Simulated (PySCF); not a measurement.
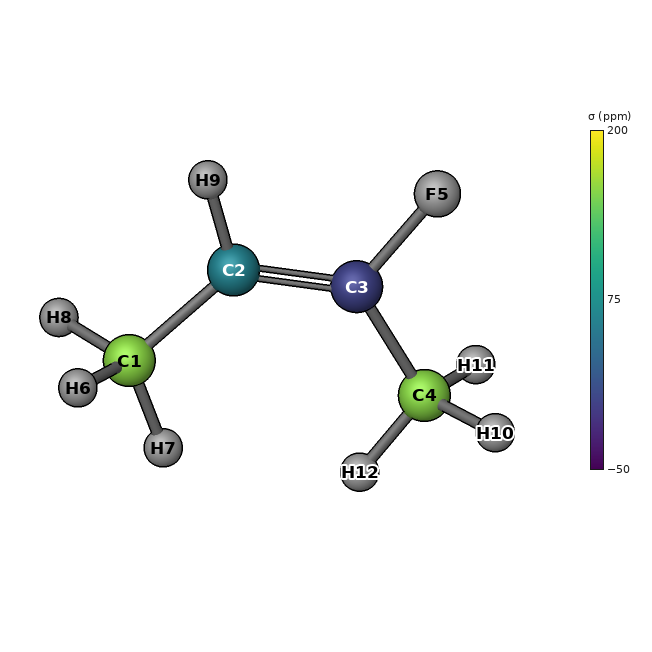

Atoms are coloured by their isotropic NMR shieldings (C only, the others grey). The geometry was computed by an optimisation with PBE0-D3(BJ)/def2-SVP. No frequency run is at hand to confirm it as a minimum. Properties computed with GIAO WP04/pcSseg-2 NMR shielding, non-relativistic, gas phase (PySCF 2.14.0).

> Which C atom is the most shielded (lowest chemical shift)?

C1 (156.2 ppm).

> Which C atom is the least shielded (highest chemical shift)?

C3 (0.0 ppm).

> How wide is the range of C shifts?

156.2 ppm.

List the isotropic NMR shieldings of the C atoms.

```json
{"atom": "C1", "σ (ppm)": "156.2"}
{"atom": "C2", "σ (ppm)": "60.1"}
{"atom": "C3", "σ (ppm)": "0.0"}
{"atom": "C4", "σ (ppm)": "155.8"}
```

The WP04/pcSseg-2 NMR shielding run behind this (12 atoms in its input) took 33 s on one thread of Arm Neoverse V2, with a peak memory of 0.95 GiB. The host was shared, so the time is rough.
